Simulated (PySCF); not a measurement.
# C7H11B (SMILES BC/C(C)=C\C#CC): what the fields show

The calculation's input:

```
{"job": {"kind": "uv", "xc": "PBE0", "basis": "def2-SVPD", "nstates": 8, "ntriplets": 3}, "charge": 0, "multiplicity": 1}
B      0.322232     2.460665    -0.244356
C      0.395248     1.057895    -0.947426
C     -0.856362     0.234864    -0.903713
C     -1.954712     0.669850    -1.822110
C     -0.998870    -0.811601    -0.085211
C      0.007200    -1.276984     0.786450
C      0.852661    -1.705726     1.528111
C      1.875485    -2.217083     2.414082
H      1.247636     3.172983    -0.312850
H     -0.625911     2.797484     0.350522
H      1.205321     0.498971    -0.464946
H      0.711205     1.184339    -1.988624
H     -1.623043     0.614947    -2.860083
H     -2.839636     0.047734    -1.708748
H     -2.224269     1.706370    -1.619028
H     -1.925898    -1.371947    -0.061916
H      2.257058    -3.166751     2.036853
H      1.463359    -2.377994     3.410621
H      2.701492    -1.508764     2.484911
```

Command:

```sh
OMP_NUM_THREADS=1 python probes_run.py task.json out
```

Geometry: GFN2-xTB.

The calculation used PySCF, PBE0/def2-SVPD, SCF density, gas phase.

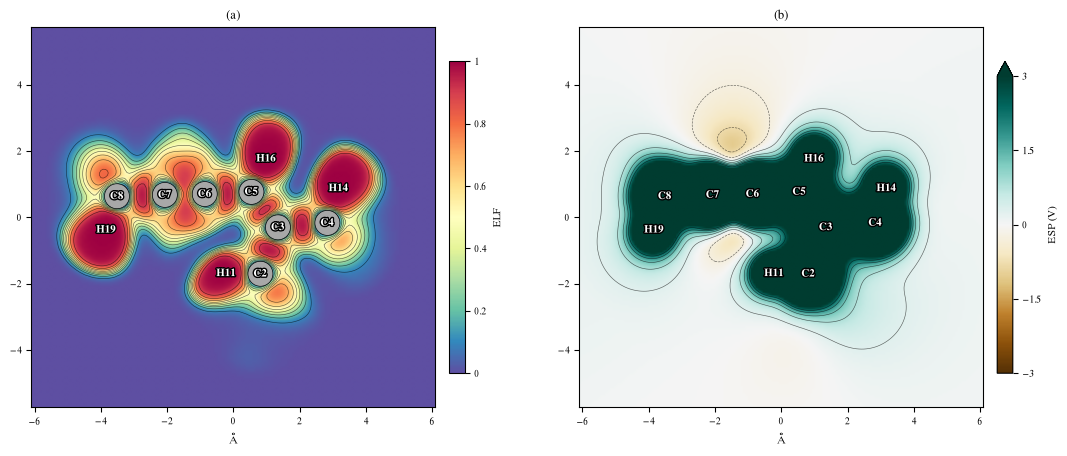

Figure 1. (a) ELF; (b) molecular electrostatic potential on the plane of atoms C3, C5 and H16. Grey discs cover the atomic cores in the ELF map.

What do the fields say about this system?

Answer. The plane passes through C and H nuclei.
C–C (1.20 Å): the ELF peaks at about 0.80 between the atoms (a short, multiple covalent bond).
C–H (1.08 Å): the ELF climbs to about 1 towards the hydrogen, as it does in any bond to H (an ordinary covalent bond to hydrogen).
C–C (1.34 Å): the ELF peaks at about 0.95 between the atoms (a multiple bond).
In this plane, outside the dense part of the molecule, the potential is most negative (−1.0 V) near C6.

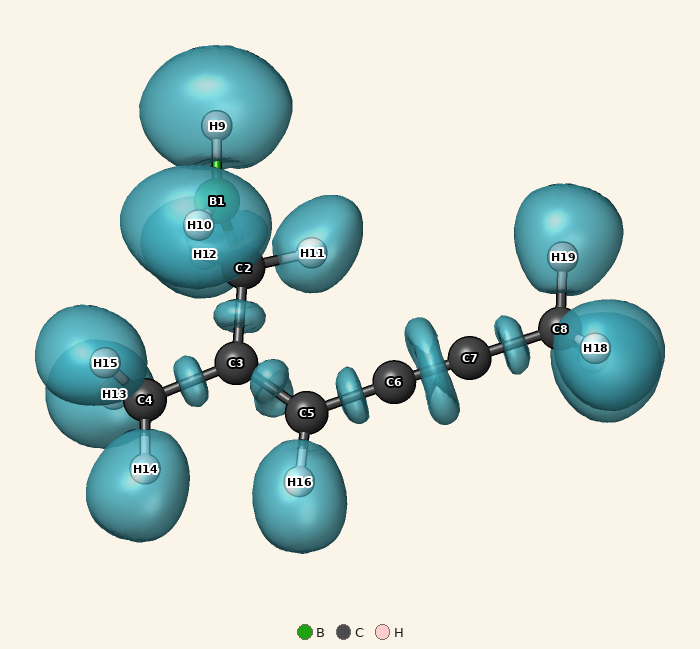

Figure 2. Isosurface of the ELF at 0.85 (cyan), seen across its widest extent. Core shells and regions of very low density are left out.

Where are the electrons localised?

Answer. At this value the surface marks out one region between bonded B–C atoms (shared pairs), six regions between bonded C–C atoms (shared pairs) and eleven regions around hydrogen nuclei.


 C–B (1.57 Å): the ELF peaks at about 1 between the atoms: a covalent bond.

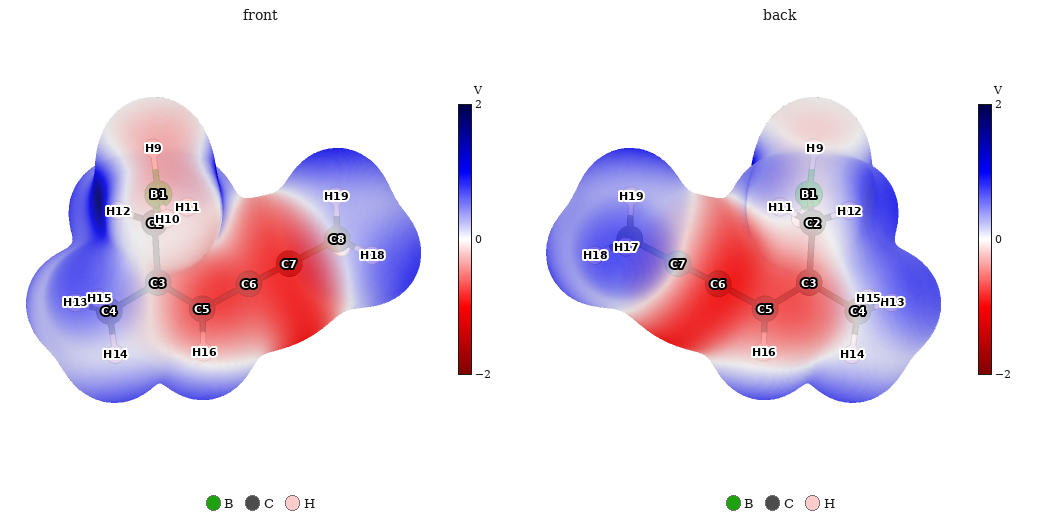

Figure 3. The electrostatic potential painted on the density surface at 0.002 e/bohr³, seen from the front and from behind; red is negative and blue positive.

Describe the electrostatic potential map.

Answer. The most negative region (about −1.0 V) lies over C6 and C7, the most positive (about +1.6 V) over B1.

How polar is the molecule by this calculation?

Answer. Its dipole moment is 0.61 D.

Run time: the TDDFT PBE0/def2-SVPD run behind this (19 atoms in its input) took 1.8 min on one thread of Arm Neoverse N1, with a peak memory of 1 GiB. The host was shared with other jobs.
